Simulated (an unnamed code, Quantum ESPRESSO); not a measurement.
## Mode couplings of Ir (Fm-3m) in a second program

What λ does ph.x give for Ir (Fm-3m), and how does it hang on the broadening? The first relaxation steps of the session are not shown, so no cell shown is the starting entry, unless a step says so.

Program: the unnamed code and Quantum ESPRESSO 7.5. Level of theory: DFT PBE, scalar-relativistic, plane waves, PAW; PAW set soft_1, in the first sound run; inputs show where later runs differ. Results are calculated unless marked as measured.

**1. The cell after earlier relaxation steps**

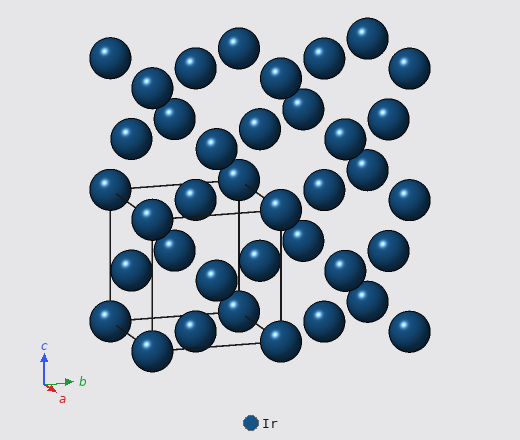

The cell as given, slightly off an axis (iridium blue). 1×2×2 cells are drawn. This picture shows the conventional cell, with its axes. Some periodic images of atoms are drawn too.

**2. Relaxation**

Lattice constant and positions set the bands and the force constants, so the cell is relaxed first. Earlier relaxation steps are not shown.

input.yaml

```yaml
crystal:
  lattice:
    - [0.0, 1.9378803339, 1.9378803339]
    - [1.9378803339, 0.0, 1.9378803339]
    - [1.9378803339, 1.9378803339, 0.0]
  atoms:
    - { symbol: Ir, position: [0.0, 0.0, 0.0] }
kpoints:
  mp_grid: { grid: [14, 14, 14] }
hamiltonian:
  xc: pbe
  pseudopotentials: { kind: paw, paw: { folder: soft_1 } }
scf:
  occupations: { method: gaussian, width: 0.1 }
output:
  forces: true
  stress: true
  eigenvalues: true
relax:
  adjacent_minimum: "off"
  f_tol: 0.005
  max_steps: 80
  cell: { stress_tol: 0.05 }
```

Run with:

```console
dft run input.yaml --threads 4 --pin off --max-ram 12288MiB --backend cpu --events-out ev --progress --plain --runs-dir out
```

Numbers of over 12 decimals in the logs are rounded to 6 here.

The program printed:

```text
[the first part of the log is left out]
  E_local      = -1126.001506  (includes V_loc(G=0)·N_el)
  E_nonlocal   = 189.745058
  E_hartree    = 419.631799
  E_xc         = -230.161511
  E_vxc        = -256.589435  (∫ρ·V_xc dr)
  E_paw        = -9265.065451  (= ΣΔE_a)
  E_vpaw       = -280.380485  (= ΣTr[D̂ρ^β])
  E_aug_tail   = 0.000361  (compensation charges beyond the density's cutoff)
  E_ewald      = -2464.379958
  E_smearing   = -0.008058  (= −TS)
  E_closure    = 0.000000  (closes the sum)
  Σ components = -11936.826831   (vs F -11936.826831, Δ=0.00e0)
--- Forces (eV/Å), atoms counted from 1 ---
  atom   1  Ir    -0.00000000     0.00000000     0.00000000
  max |Σ_I F_I| component: 4.72e-32 eV/Å
--- Stress (GPa, compression-positive) ---
       -0.016285      -0.000000      -0.000000
       -0.000000      -0.016285      -0.000000
        0.000000      -0.000000      -0.016285
  P = ⅓ Tr σ = -0.0163 GPa (-0.163 kbar)
--- Band table (eV; the first three rows and the last of 104) ---
  k-point 0: bands = ["-67.8566", "-24.3006", "-24.3006", "-24.3006", "14.1386", "21.2620", "21.2620", "21.2620", "23.8525", "23.8525", "38.6872", "44.0554", "44.0554"]
  k-point 1: bands = ["-67.8537", "-24.3377", "-24.3057", "-24.3057", "14.3602", "21.1465", "21.3558", "21.3558", "23.7931", "23.7931", "39.0639", "43.0621", "44.4201"]
  k-point 2: bands = ["-67.8456", "-24.4409", "-24.3200", "-24.3200", "14.9859", "20.8824", "21.5737", "21.5737", "23.7004", "23.7004", "40.0179", "41.2757", "45.4651"]
  k-point 103: bands = ["-67.7788", "-24.8245", "-24.7325", "-24.5758", "18.8484", "19.6836", "20.9940", "23.4376", "26.4365", "32.9739", "32.9758", "34.6230", "38.0056"]
--- Relaxed structure (3 steps of the walk, 2 accepted, 1 SCFs on fresh bases) ---
  F+E_penalty+E_count = -11936.82683098 eV   max|allowed force component| = 0.000e0 eV/Å   (the final SCF, on the basis selected at the relaxed cell)
  cell:  # Å, volume = 14.5029 Å³
    - [0, 1.935567, 1.935567]
    - [1.935567, 0, 1.935567]
    - [1.935567, 1.935567, 0]
  atoms:
    - { symbol: Ir, position: [0.0, 0.0, 0.0] }
```

Run time: 1.8 s. Hardware: 4 threads of Arm Neoverse V1, shared host; peak memory 0.28 GiB; 5.9 s of CPU time.

Step by step:

| step | energy less that of the first step (eV) | largest force component (eV/Å) | pressure (GPa) | volume (Å³) |
| --- | --- | --- | --- | --- |
| 1 | 0.0000 | 0.0000 | -1.25 | 14.55 |
| 2 | 0.0005 | 0.0000 | 2.44 | 14.40 |
| 3 | -0.0002 | 0.0000 | -0.02 | 14.50 |
| 4 | -0.0002 | 0.0000 | -0.02 | 14.50 |

The log counts 1 steps on a newly chosen plane-wave basis, not all of them marked here; energy and pressure can jump at such steps. Relaxation step 2 was tried and not accepted.

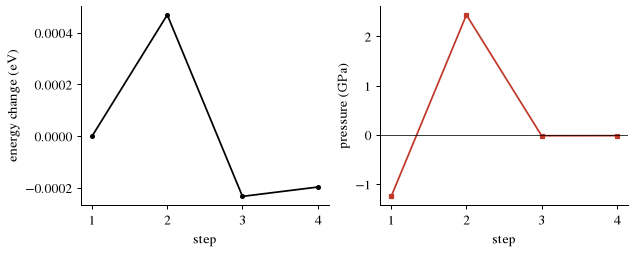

Energy and pressure along the relaxation.

| conventional cell, symmetrised | before | after | change |
| --- | --- | --- | --- |
| a (Å) | 3.876 | 3.871 | -0.1 % |
| b (Å) | 3.876 | 3.871 | -0.1 % |
| c (Å) | 3.876 | 3.871 | -0.1 % |
| volume (Å³/atom) | 14.55 | 14.50 | -0.4 % |

Final coordinates:

```
Ir
1.0
     0.00000    1.93557    1.93557
     1.93557    0.00000    1.93557
     1.93557    1.93557    0.00000
Ir
1
Cartesian
  0.0000 0.0000 0.0000
```

This step gave:

```yaml
pressure: -0.01629 GPa
volume_per_atom: 14.50 Å³/atom
metallic_on_mesh: yes
gap_on_the_k_mesh: 0 eV
```

The largest force is now zero by symmetry and the largest stress component 0.016 GPa.

**3. Second program, ground state**

ph.x needs a tightly converged ground state on the same k mesh; the cell is that of the step before.

This step: DFT PBE, scalar-relativistic, plane waves, GBRV ultrasoft pseudopotentials (Quantum ESPRESSO 7.5).

pw.in

```
&control
   calculation = 'scf'
   prefix = 'x'
   outdir = './tmp'
   pseudo_dir = './pseudo'
   tprnfor = .true.
   tstress = .true.
/
&system
   ibrav = 0
   nat = 1
   ntyp = 1
   ecutwfc = 45.0
   ecutrho = 360.0
   occupations = 'smearing'
   smearing = 'fd'
   degauss = 0.00734986
   nbnd = 15
/
&electrons
   conv_thr = 1.0d-11
   mixing_beta = 0.5
/
ATOMIC_SPECIES
 Ir    192.2170  Ir.upf
CELL_PARAMETERS angstrom
     0.000000000    1.935567220    1.935567220
     1.935567220    0.000000000    1.935567220
     1.935567220    1.935567220    0.000000000
ATOMIC_POSITIONS crystal
 Ir     0.000000000   0.000000000   0.000000000
K_POINTS automatic
 12 12 12 0 0 0
```

Run with:

```console
OMP_NUM_THREADS=1 mpirun -n 4 pw.x -nk 4 -in pw.in > pw.x.log
```

The program printed:

```text
Program PWSCF v.7.5

     This program is part of the open-source Quantum ESPRESSO suite
     for quantum simulation of materials; please cite
         "P. Giannozzi et al., J. Phys.:Condens. Matter 21 395502 (2009);
         "P. Giannozzi et al., J. Phys.:Condens. Matter 29 465901 (2017);
         "P. Giannozzi et al., J. Chem. Phys. 152 154105 (2020);
     in publications or presentations arising from this work. More details at

     Message from routine setup:
     using ibrav=0 with symmetry is DISCOURAGED, use correct ibrav instead

     G-vector sticks info
     --------------------
     sticks:   dense  smooth     PW     G-vecs:    dense   smooth      PW
     Sum         661     337    121                11191     3943     821

     Using Slab Decomposition

     bravais-lattice index     =            0
     lattice parameter (alat)  =       5.1728  a.u.
     unit-cell volume          =      97.8704 (a.u.)^3
     number of atoms/cell      =            1
     number of atomic types    =            1
     number of electrons       =        15.00
     number of Kohn-Sham states=           15
     kinetic-energy cutoff     =      45.0000  Ry
     charge density cutoff     =     360.0000  Ry
     scf convergence threshold =      1.0E-11
     mixing beta               =       0.5000
     number of iterations used =            8  plain     mixing
     Exchange-correlation= SLA  PW   PBE  PBE
                           (   1   4   3   4   0   0   0)

     celldm(1)=   5.172758  celldm(2)=   0.000000  celldm(3)=   0.000000
     celldm(4)=   0.000000  celldm(5)=   0.000000  celldm(6)=   0.000000

     crystal axes: (cart. coord. in units of alat)
               a(1) = (   0.000000   0.707107   0.707107 )
               a(2) = (   0.707107   0.000000   0.707107 )
               a(3) = (   0.707107   0.707107   0.000000 )

     reciprocal axes: (cart. coord. in units 2 pi/alat)
               b(1) = ( -0.707107  0.707107  0.707107 )
               b(2) = (  0.707107 -0.707107  0.707107 )
               b(3) = (  0.707107  0.707107 -0.707107 )

     PseudoPot. # 1 for Ir read from file:
     ./pseudo/Ir.upf
     Pseudo is Ultrasoft + core correction, Zval = 15.0
     Using radial grid of  983 points,  7 beta functions with:
                l(1) =   0
                l(2) =   0
                l(3) =   1
                l(4) =   1
                l(5) =   1
                l(6) =   2
                l(7) =   2
     Q(r) pseudized with  8 coefficients,  rinner =    1.400   1.400   1.400
                                                       1.400   1.400

     atomic species   valence    mass     pseudopotential
     Ir               15.00   192.21700     Ir( 1.00)

     48 Sym. Ops., with inversion, found

   Cartesian axes

     site n.     atom                  positions (alat units)
         1        Ir     tau(   1) = (   0.0000000   0.0000000   0.0000000  )

     number of k points=    72  Fermi-Dirac smearing, width (Ry)=  0.0073
                       cart. coord. in units 2pi/alat
        k(    1) = (   0.0000000   0.0000000   0.0000000), wk =   0.0011574
        k(    2) = (   0.0589256   0.0589256  -0.0589256), wk =   0.0092593
        k(    3) = (   0.1178511   0.1178511  -0.1178511), wk =   0.0092593
        k(    4) = (   0.1767767   0.1767767  -0.1767767), wk =   0.0092593
        k(    5) = (   0.2357023   0.2357023  -0.2357023), wk =   0.0092593
        k(    6) = (   0.2946278   0.2946278  -0.2946278), wk =   0.0092593
        k(    7) = (  -0.3535534  -0.3535534   0.3535534), wk =   0.0046296
        k(    8) = (   0.1178511   0.0000000  -0.0000000), wk =   0.0069444
        k(    9) = (   0.1767767   0.0589256  -0.0589256), wk =   0.0277778
        k(   10) = (   0.2357023   0.1178511  -0.1178511), wk =   0.0277778
        k(   11) = (   0.2946278   0.1767767  -0.1767767), wk =   0.0277778
        k(   12) = (   0.3535534   0.2357023  -0.2357023), wk =   0.0277778
        k(   13) = (  -0.2946278  -0.4124790   0.4124790), wk =   0.0277778
        k(   14) = (  -0.2357023  -0.3535534   0.3535534), wk =   0.0277778
        k(   15) = (  -0.1767767  -0.2946278   0.2946278), wk =   0.0277778
        k(   16) = (  -0.1178511  -0.2357023   0.2357023), wk =   0.0277778
[...]
k(   65) = (  -0.2357023  -0.4714045   0.7071068), wk =   0.0277778
        k(   66) = (  -0.1767767  -0.4124790   0.6481812), wk =   0.0555556
        k(   67) = (  -0.1178511  -0.3535534   0.5892557), wk =   0.0277778
        k(   68) = (  -0.1178511  -0.4714045   0.7071068), wk =   0.0277778
        k(   69) = (  -0.0589256  -0.4124790   0.6481812), wk =   0.0555556
        k(   70) = (   0.0000000  -0.3535534   0.5892557), wk =   0.0277778
        k(   71) = (  -0.7071068   0.2357023   0.0000000), wk =   0.0138889
        k(   72) = (  -0.7071068   0.3535534   0.0000000), wk =   0.0069444

     Dense  grid:    11191 G-vectors     FFT dimensions: (  32,  32,  32)

     Smooth grid:     3943 G-vectors     FFT dimensions: (  24,  24,  24)

     Initial potential from superposition of free atoms

     starting charge      14.5000, renormalised to      15.0000

     negative rho (up, down):  3.758E-01 0.000E+00
     Starting wfcs are   12 randomized atomic wfcs +    3 random wfcs

     Self-consistent Calculation

     iteration #  1     ecut=    45.00 Ry     beta= 0.50
     Davidson diagonalization with overlap
     ethr =  1.00E-02,  avg # of iterations =  6.4

     negative rho (up, down):  3.300E-01 0.000E+00

     total energy              =    -181.66547009 Ry
     estimated scf accuracy    <       0.68022782 Ry

     iteration #  2     ecut=    45.00 Ry     beta= 0.50
     Davidson diagonalization with overlap
     ethr =  4.53E-03,  avg # of iterations =  2.3

     negative rho (up, down):  3.231E-01 0.000E+00

     total energy              =    -181.78155159 Ry
     estimated scf accuracy    <       0.00474160 Ry

     iteration #  3     ecut=    45.00 Ry     beta= 0.50
     Davidson diagonalization with overlap
     ethr =  3.16E-05,  avg # of iterations =  3.6

     negative rho (up, down):  3.195E-01 0.000E+00

     total energy              =    -181.78231746 Ry
     estimated scf accuracy    <       0.00073948 Ry

     iteration #  4     ecut=    45.00 Ry     beta= 0.50
     Davidson diagonalization with overlap
     ethr =  4.93E-06,  avg # of iterations =  2.2

     negative rho (up, down):  3.195E-01 0.000E+00

     total energy              =    -181.78237543 Ry
     estimated scf accuracy    <       0.00001991 Ry

[...]
-25.1847 -25.1541 -25.1541  13.7718  20.1165  20.6370  20.6370  22.6520
    23.1082  34.7733  38.5643  42.4122  43.4383  43.4383  50.9741

          k = 0.1768 0.0589-0.0589 (   511 PWs)   bands (ev):

   -25.2857 -25.1767 -25.1672  14.4290  19.7894  20.8942  20.9151  22.3627
    23.2046  34.7731  39.6038  40.7979  43.9923  44.6060  50.8038

          k = 0.2357 0.1179-0.1179 (   502 PWs)   bands (ev):

   -25.4491 -25.2046 -25.1892  15.4449  19.5680  20.8996  21.0796  22.5913
    23.4996  34.7726  38.6416  40.7055  44.9781  45.8221  48.6562

          k = 0.2946 0.1768-0.1768 (   504 PWs)   bands (ev):

   -25.6247 -25.2301 -25.2187  16.3032  19.9746  20.5532  20.9510  23.5463
    24.1455  34.7696  36.2374  39.9493  44.7372  45.9444  49.2852

          k = 0.3536 0.2357-0.2357 (   496 PWs)   bands (ev):

   -25.7660 -25.2478 -25.2465  16.5783  20.2323  20.7104  21.2388  24.8037
    24.8423  33.4298  34.7797  38.6506  43.3792  44.5261  50.9875

          k =-0.2946-0.4125 0.4125 (   495 PWs)   bands (ev):

   -25.8376 -25.2685 -25.2496  16.5905  20.0878  20.5457  22.3899  25.0212
    26.0408  31.2899  34.7765  38.0579  42.8976  42.9270  52.7665

          k =-0.2357-0.3536 0.3536 (   496 PWs)   bands (ev):

   -25.8221 -25.2751 -25.2384  16.6012  20.1516  20.5424  22.2083  24.5928
    25.9982  31.8484  34.7769  38.1799  42.4867  43.8417  51.6642

          k =-0.1768-0.2946 0.2946 (   502 PWs)   bands (ev):

   -25.7236 -25.2656 -25.2160  16.5564  20.3804  20.7124  20.8839  23.7191
    25.1378  34.3898  34.7930  39.0210  43.3031  46.0739  48.6995

          k =-0.1179-0.2357 0.2357 (   503 PWs)   bands (ev):

   -25.5670 -25.2420 -25.1883  16.0902  19.8042  20.7226  20.9762  22.8052
    24.1754  34.7713  37.0699  40.3868  44.6983  46.0836  48.8932

          k =-0.0589-0.1768 0.1768 (   507 PWs)   bands (ev):

[...]
k =-0.0000-0.1179 0.1179 (   513 PWs)   bands (ev):

[...]
k = 0.2357 0.0000-0.0000 (   504 PWs)   bands (ev):

[...]
k = 0.2946 0.0589-0.0589 (   504 PWs)   bands (ev):

[...]
k = 0.3536 0.1179-0.1179 (   503 PWs)   bands (ev):

[...]
k = 0.4125 0.1768-0.1768 (   503 PWs)   bands (ev):

[...]
k =-0.2357-0.4714 0.4714 (   496 PWs)   bands (ev):

[...]
k =-0.1768-0.4125 0.4125 (   499 PWs)   bands (ev):

[...]
k =-0.1179-0.3536 0.3536 (   502 PWs)   bands (ev):

[...]
k =-0.0589-0.2946 0.2946 (   504 PWs)   bands (ev):

[...]
k = 0.0000-0.2357 0.2357 (   503 PWs)   bands (ev):

[...]
k = 0.3536 0.0000 0.0000 (   504 PWs)   bands (ev):

[...]
k = 0.4125 0.0589-0.0589 (   497 PWs)   bands (ev):

[...]
k = 0.4714 0.1179-0.1179 (   500 PWs)   bands (ev):

[...]
k =-0.1768-0.5303 0.5303 (   497 PWs)   bands (ev):

[...]
k =-0.1179-0.4714 0.4714 (   505 PWs)   bands (ev):

[...]
k =-0.0589-0.4125 0.4125 (   501 PWs)   bands (ev):

[...]
k = 0.0000-0.3536 0.3536 (   500 PWs)   bands (ev):

[...]
k = 0.4714 0.0000-0.0000 (   500 PWs)   bands (ev):

[...]
k = 0.5303 0.0589-0.0589 (   493 PWs)   bands (ev):

[...]
k =-0.1179-0.5893 0.5893 (   489 PWs)   bands (ev):

[...]
k =-0.0589-0.5303 0.5303 (   496 PWs)   bands (ev):

[...]
k = 0.5893 0.0000-0.0000 (   488 PWs)   bands (ev):

[...]
k = 0.0000-0.5893 0.5893 (   494 PWs)   bands (ev):

[...]
k =-0.7071 0.0000 0.0000 (   468 PWs)   bands (ev):

[...]
k = 0.2357 0.1179 0.0000 (   508 PWs)   bands (ev):

[...]
k = 0.2946 0.1768-0.0589 (   502 PWs)   bands (ev):

[...]
k = 0.3536 0.2357-0.1179 (   502 PWs)   bands (ev):

[...]
k = 0.3536 0.1179 0.0000 (   504 PWs)   bands (ev):

[...]
k = 0.4125 0.1768-0.0589 (   499 PWs)   bands (ev):

[...]
k = 0.0000-0.2357 0.3536 (   497 PWs)   bands (ev):

[...]
k = 0.4714 0.1179-0.0000 (   491 PWs)   bands (ev):

[...]
k =-0.1179-0.5893 0.7071 (   492 PWs)   bands (ev):

[...]
k =-0.0589-0.5303 0.6482 (   492 PWs)   bands (ev):

[...]
k =-0.0000-0.4714 0.5893 (   491 PWs)   bands (ev):

[...]
k =-0.7071 0.1179-0.0000 (   486 PWs)   bands (ev):

[...]
k =-0.2357-0.4714 0.7071 (   501 PWs)   bands (ev):

   -25.6769 -25.4342 -25.3016  18.1075  18.5968  19.7003  22.9524  23.6546
    27.0157  34.7614  35.4610  37.7824  40.4350  46.3704  46.8627

          k =-0.1768-0.4125 0.6482 (   496 PWs)   bands (ev):

   -25.6955 -25.4976 -25.3305  18.3571  18.8529  19.6388  22.6123  24.4520
    28.6609  33.2981  34.7777  36.9902  39.5854  45.4522  48.4982

          k =-0.1179-0.3536 0.5893 (   500 PWs)   bands (ev):

   -25.6998 -25.5214 -25.3430  18.5487  18.6019  20.0152  22.3310  24.7529
    30.6529  30.8936  34.7747  37.3304  38.9017  44.9482  49.5447

          k =-0.1179-0.4714 0.7071 (   499 PWs)   bands (ev):

   -25.7099 -25.4896 -25.3768  17.8146  18.2778  20.5616  23.3445  24.9403
    28.9727  33.8279  34.7843  35.5836  38.3117  47.4781  47.7313

          k =-0.0589-0.4125 0.6482 (   497 PWs)   bands (ev):

   -25.6699 -25.5601 -25.3880  18.0607  18.7734  20.1532  22.6977  25.2467
    31.0015  32.2269  34.7642  35.0728  37.7961  47.0826  49.2081

          k = 0.0000-0.3536 0.5893 (   499 PWs)   bands (ev):

   -25.6401 -25.5911 -25.3677  18.3668  19.1890  19.4850  22.5406  24.9381
    30.0652  33.9934  34.1999  34.7870  38.5986  46.6350  48.6218

          k =-0.7071 0.2357 0.0000 (   490 PWs)   bands (ev):

   -25.7164 -25.5098 -25.4096  17.6020  18.1620  21.2036  23.1933  25.5591
    30.8376  32.4329  34.6276  34.7797  37.0981  48.2128  49.3012

          k =-0.7071 0.3536 0.0000 (   488 PWs)   bands (ev):

   -25.6137 -25.6137 -25.4112  18.1309  19.4614  19.4614  22.4216  25.5604
    32.1689  33.0629  33.0629  34.7794  37.2047  48.7617  48.7617

     the Fermi energy is    24.1246 ev

!    total energy              =    -181.78238126 Ry
     estimated scf accuracy    <          3.9E-12 Ry
     smearing contrib. (-TS)   =      -0.00166893 Ry
     internal energy E=F+TS    =    -181.78071233 Ry

     The total energy is F=E-TS. E is the sum of the following terms:
     one-electron contribution =      -8.38158704 Ry
     hartree contribution      =      18.02007976 Ry
     xc contribution           =     -50.40213976 Ry
     ewald contribution        =    -141.01706529 Ry

     convergence has been achieved in   8 iterations

     negative rho (up, down):  3.197E-01 0.000E+00

     Forces acting on atoms (cartesian axes, Ry/au):

     atom    1 type  1   force =     0.00000000    0.00000000    0.00000000

     Total force =     0.000000     Total SCF correction =     0.000000

     Computing stress (Cartesian axis) and pressure

     negative rho (up, down):  3.197E-01 0.000E+00
          total   stress  (Ry/bohr**3)                   (kbar)     P=       -3.38
  -0.00002301  -0.00000000  -0.00000000           -3.38       -0.00       -0.00
  -0.00000000  -0.00002301  -0.00000000           -0.00       -3.38       -0.00
  -0.00000000  -0.00000000  -0.00002301           -0.00       -0.00       -3.38

     Writing all to output data dir ./tmp/x.save/ :
     XML data file, charge density, pseudopotentials, collected wavefunctions

   JOB DONE.
```

This step gave:

```yaml
pressure: -0.3380 GPa
```

With these potentials, mesh and smearing the cell is at -0.34 GPa.

(Part 1 of 4 ends here.)

[Logs are printed without paths, hosts, clocks, repeated set-up lines and the standing remarks that a program may print on its own settings, such as how far it seeks lower states.]

[Hosts, paths, dates, database ids (printed as entryN), source tags and the programs' standing remarks are cut or masked in the printed files.]
